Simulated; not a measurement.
# Pulling apart: apex to apex contact, between Al (111) faces with adatoms, part 6 of 6

Wanted: the geometry, energy and conductance at each step of a pull.

DFT PBE, plane waves, PAW; relaxation of a junction, electrodes held but for their tips (the session's first sound run).

So far, conductance of the junction (G₀): step 3 (transmission between the leads, displacement 0 Å) 1.19; step 7 (displacement 0.7 Å) 1.14; step 9 (displacement 1.05 Å) 1.04; step 11 (displacement 1.4 Å) 0.866; step 13 (displacement 1.8 Å) 0.581.

### 15. Comparing the runs

Times are for 1 × NVIDIA GB200 with 16 threads of Arm Neoverse V2, shared host. The series side by side:

```
no.  displacement (Å)  energy at zero smearing less the lowest (eV)   time  memory (GiB)
  1                 0                                             0  1.9 s           1.2
  2              0.35                                        0.1108  1.4 s           1.2
  3               0.7                                        0.2828  1.4 s           1.2
  4              1.05                                        0.4628  1.9 s           1.2
  5               1.4                                        0.6418  1.6 s           1.2
  6               1.8                                        0.8002  1.9 s           1.2
  7               2.3                                        0.9116  2.1 s           1.2
```

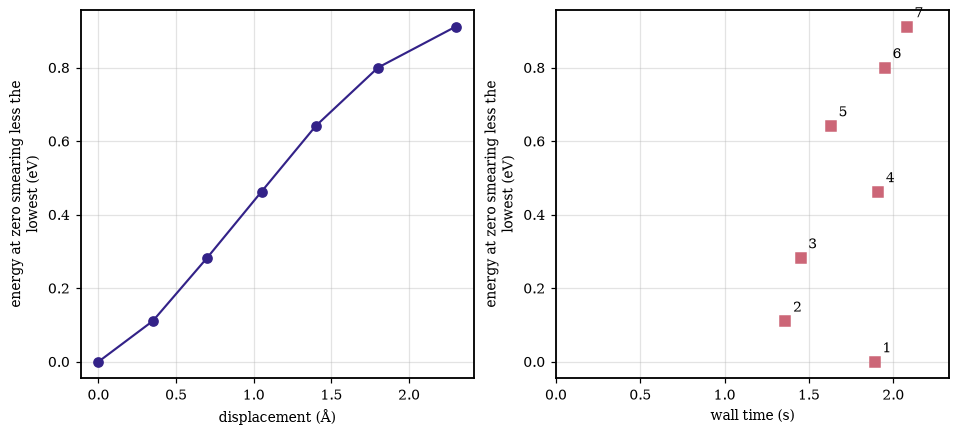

The series as plots; the last panel sets the first result against cost, with the runs numbered as in the table.

### 16. Transmission, displacement 2.3 Å

This step: DFT PBE, plane waves, PAW; transmission of a junction between electrodes.

The transmission is computed for this geometry in the same way.

Contents of input.yaml:

```yaml
crystal:
  lattice:
    - [8.570134188, 0.0, 0.0]
    - [4.285067094, 7.4219539206, 0.0]
    - [0.0, 0.0, 18.5394614693]
  atoms:
    - { symbol: Al, position: [0.8333333333, 0.8333333333, 0.0] }
    - { symbol: Al, position: [0.833333333, 0.166666667, 0.0] }
    - { symbol: Al, position: [0.833333333, 0.5, 0.0] }
    - { symbol: Al, position: [0.166666667, 0.833333333, 0.0] }
    - { symbol: Al, position: [0.1666666667, 0.1666666667, 0.0] }
    - { symbol: Al, position: [0.166666667, 0.5, 0.0] }
    - { symbol: Al, position: [0.5, 0.833333333, 0.0] }
    - { symbol: Al, position: [0.5, 0.166666667, 0.0] }
    - { symbol: Al, position: [0.5, 0.5, 0.0] }
    - { symbol: Al, position: [0.9444444443, 0.9444444443, 0.125812452] }
    - { symbol: Al, position: [0.944444444, 0.277777778, 0.125812452] }
    - { symbol: Al, position: [0.9444444443, 0.6111111113, 0.125812452] }
    - { symbol: Al, position: [0.277777778, 0.944444444, 0.125812452] }
    - { symbol: Al, position: [0.277777778, 0.277777778, 0.125812452] }
    - { symbol: Al, position: [0.277777778, 0.611111111, 0.125812452] }
    - { symbol: Al, position: [0.6111111113, 0.9444444443, 0.125812452] }
    - { symbol: Al, position: [0.611111111, 0.277777778, 0.125812452] }
    - { symbol: Al, position: [0.611111111, 0.611111111, 0.125812452] }
    - { symbol: Al, position: [0.0555555557, 0.0555555557, 0.251624902] }
    - { symbol: Al, position: [0.0555555557, 0.3888888887, 0.251624902] }
    - { symbol: Al, position: [0.055555556, 0.722222222, 0.251624902] }
    - { symbol: Al, position: [0.3888888887, 0.0555555557, 0.251624902] }
    - { symbol: Al, position: [0.388888889, 0.388888889, 0.251624902] }
    - { symbol: Al, position: [0.388888889, 0.722222222, 0.251624902] }
    - { symbol: Al, position: [0.722222222, 0.055555556, 0.251624902] }
    - { symbol: Al, position: [0.722222222, 0.388888889, 0.251624902] }
    - { symbol: Al, position: [0.722222222, 0.722222222, 0.251624902] }
    - { symbol: Al, position: [0.5, 0.5, 0.3744447805] }
    - { symbol: Al, position: [0.5, 0.5, 0.6255552195] }
    - { symbol: Al, position: [0.277777778, 0.277777778, 0.748375098] }
    - { symbol: Al, position: [0.277777778, 0.611111111, 0.748375098] }
    - { symbol: Al, position: [0.277777778, 0.944444444, 0.748375098] }
    - { symbol: Al, position: [0.611111111, 0.277777778, 0.748375098] }
    - { symbol: Al, position: [0.611111111, 0.611111111, 0.748375098] }
    - { symbol: Al, position: [0.6111111113, 0.9444444443, 0.748375098] }
    - { symbol: Al, position: [0.944444444, 0.277777778, 0.748375098] }
    - { symbol: Al, position: [0.9444444443, 0.6111111113, 0.748375098] }
    - { symbol: Al, position: [0.9444444443, 0.9444444443, 0.748375098] }
    - { symbol: Al, position: [0.388888889, 0.388888889, 0.874187548] }
    - { symbol: Al, position: [0.388888889, 0.722222222, 0.874187548] }
    - { symbol: Al, position: [0.3888888887, 0.0555555557, 0.874187548] }
    - { symbol: Al, position: [0.722222222, 0.388888889, 0.874187548] }
    - { symbol: Al, position: [0.722222222, 0.722222222, 0.874187548] }
    - { symbol: Al, position: [0.722222222, 0.055555556, 0.874187548] }
    - { symbol: Al, position: [0.0555555557, 0.3888888887, 0.874187548] }
    - { symbol: Al, position: [0.055555556, 0.722222222, 0.874187548] }
    - { symbol: Al, position: [0.0555555557, 0.0555555557, 0.874187548] }
kpoints:
  mp_grid: { grid: [4, 4, 1] }
scf:
  occupations: { method: fermi_dirac, width: 0.1 }
hamiltonian:
  xc: pbe
output:
  transmission: { leads: [[38, 8]], e_range: [-0.5, 0.5], de: 0.035, kmesh: [4, 4] }
  write_potential: true
  write_density: true
  volumetric_format: npy
```

On the command line:

```console
> dft run input.yaml --threads 16 --pin off --max-ram 61440MiB --backend cuda --events-out ev --progress --plain --runs-dir out --max-vram 78GiB
```

Numbers of over 12 decimals in the logs are rounded to 6 here.

What it wrote:

```text
[...]
GPU FFT provider: cuFFT
GPU libraries: cuBLAS 13.8.1, cuFFT 12.4.0, cuSOLVER 12.3.2
[...]
Crystal: 47 atoms, lattice volume = 1179.242 Å³
Basis set: ecut = 420 eV, 23083 PW (Γ)
Bands: 118, of which v1, the nominal top of the filled ones, is band 71 counted from 1 (70 counted from 0)
Symmetry: 12 space group operations
[...]
k-points: 4 of 16
[...]
--- Transmission ---
  basis      : 559 plane waves across, 23 finite elements along
  points     : 4, standing for a mesh of 4 x 4
  on the GPU : 4 of these points
[...]
filled         : 20.4 meV over the level at which it is neutral
    channels       : 1.206250e1 a spin
[...]
junction   : crystal 0 to crystal 0, 0.47 to 16.68 Å
    transmission   : 3.757350e-1 a spin
[...]
resistance     : 2.9217e-2 Ω µm² beyond half of each lead's own
[key lines of the parts left out:]
SCF converged after 7 iterations
Free energy (F): -25254.554028 eV
Fermi energy:    3.849691 eV
```

Wall time 35 s (1 × NVIDIA GB200 with 16 threads of Arm Neoverse V2, shared host); peak memory 4.9 GiB; 5.1 min of CPU time.

The conductance is 0.275 G₀; the transmission at the nearest energy alone would give 0.376 G₀, so T(E) varies within the thermal window. The conductance is 0.47 times that of the last run that gave one. The lead's Hamiltonian steps by 13.0 meV, which the program lets pass, though it counts in the error estimate. The largest term of the program's error estimate is 66 %, from the k-mesh.

### 17. The series together

Times are for 1 × NVIDIA GB200 with 16 threads of Arm Neoverse V2, shared host. Results by setting:

```csv
no.,displacement (Å),conductance at 300 K (G₀),time,memory (GiB)
1,0,1.189,45 s,4.8
2,0.35,1.177,41 s,4.7
3,0.7,1.144,45 s,4.8
4,1.05,1.036,40 s,5.0
5,1.4,0.8659,36 s,4.8
6,1.8,0.5806,42 s,5.1
7,2.3,0.2746,35 s,4.9
```

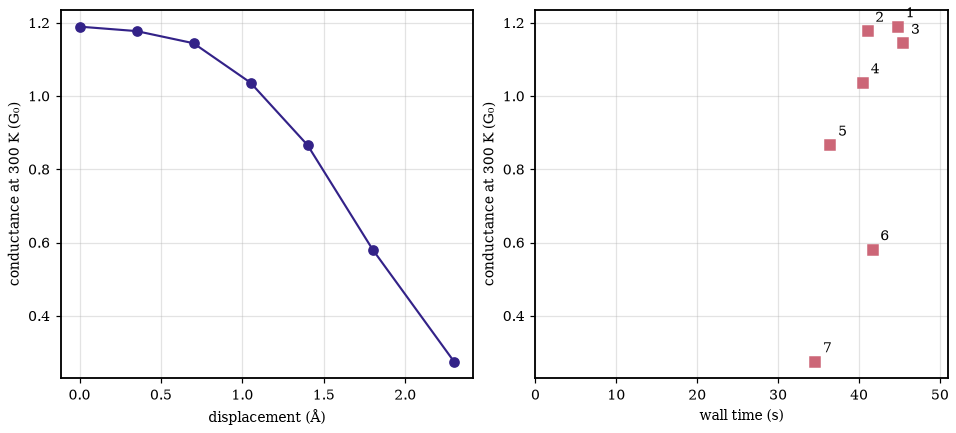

The series as plots; the last panel sets the first result against cost, with the runs numbered as in the table.

The runs together. Transmission against energy, zero at the Fermi level:

```
energy (eV)      0   0.35    0.7    1.4    1.8    2.3
     -0.500   1.11   1.09   1.09  0.897  0.576  0.231
     -0.395  0.938  0.960  0.998  0.922  0.609  0.243
     -0.290   1.09   1.11   1.12  0.866  0.538  0.214
     -0.185   1.25   1.23   1.19  0.877  0.545  0.218
     -0.115   1.51   1.48   1.34  0.878  0.541  0.218
     -0.080   1.34   1.43   1.46  0.982  0.587  0.231
     -0.010   1.17   1.22   1.04  0.761  0.516  0.376
      0.095   1.31   1.33   1.30  0.894  0.546  0.220
      0.200   1.52   1.51   1.44  0.929  0.564   0.23
      0.305   1.72   1.71   1.58  0.965  0.572  0.225
      0.340   1.57   1.62   1.60   1.01  0.608  0.263
      0.410   1.39   1.39   1.34  0.974  0.684  0.309
```

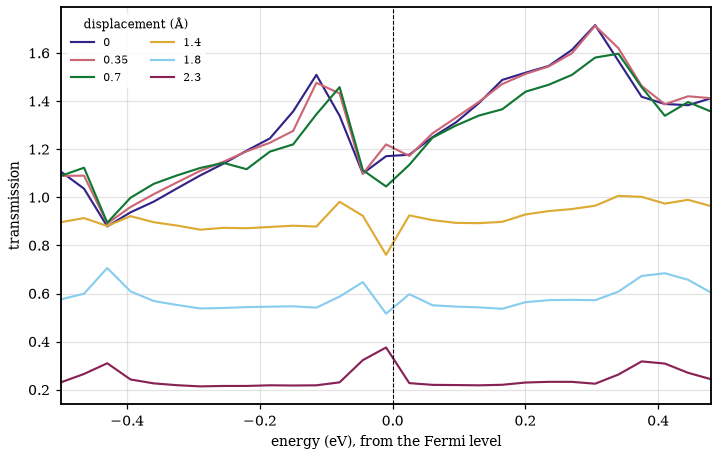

Transmission against energy.

### 18. Summary of results

```
conductance at 0 Å                                              : 1.19 G₀
conductance at 0.35 Å                                           : 1.18 G₀
conductance at 0.7 Å                                            : 1.14 G₀
conductance at 1.05 Å                                           : 1.04 G₀
conductance at 1.4 Å                                            : 0.866 G₀
conductance at 1.8 Å                                            : 0.581 G₀
conductance at 2.3 Å                                            : 0.275 G₀
largest mean force between two steps, from the relaxed energies : 0.82 nN
```

In words: Along the trace the conductance goes from 1.19 G₀ to 0.275 G₀. The mean force, from the relaxations' energies at zero smearing, peaks at 0.82 nN between 0.7 and 1.05 Å and falls to 0.36 nN by the last step, so the contact gives way after its peak, while a good part of the conductance remains. Over the last step the conductance falls by a factor 2.1 while the apex atoms part by 0.65 Å, or 1.2 per Å; vacuum tunnelling through a barrier of 4 to 5 eV gives about 2 per Å. From the first step to the last, the distance that grows most is that between the two tip atoms, from 2.59 to 4.66 Å. Only 2 atoms are free, and every relaxation keeps 12 symmetry operations or more, which bars some slips and sideways moves. On the relaxations' thin mesh such forces are good to some tenths of a nN. Each step is relaxed from the one before without thermal motion; a real trace also samples thermal rearrangements. Transport is coherent and elastic here: the atoms are frozen, so scattering by vibrations plays no part. In 2 runs the program finds the step of the lead's Hamiltonian too large, so longer leads may change the transmission. One term of the program's error estimate for a conductance, of a junction or of the perfect wire, exceeds 1000 % in this session. A cell with an odd number of electrons ran without spin; a level of the scatterer near the Fermi level could split if spin were allowed.

[Logs are printed without paths, hosts, clocks, repeated set-up lines and the standing remarks that a program may print on its own settings, such as how far it seeks lower states.]

[Hosts, paths, dates, database ids (printed as entryN), source tags and the programs' standing remarks are cut or masked in the printed files.]
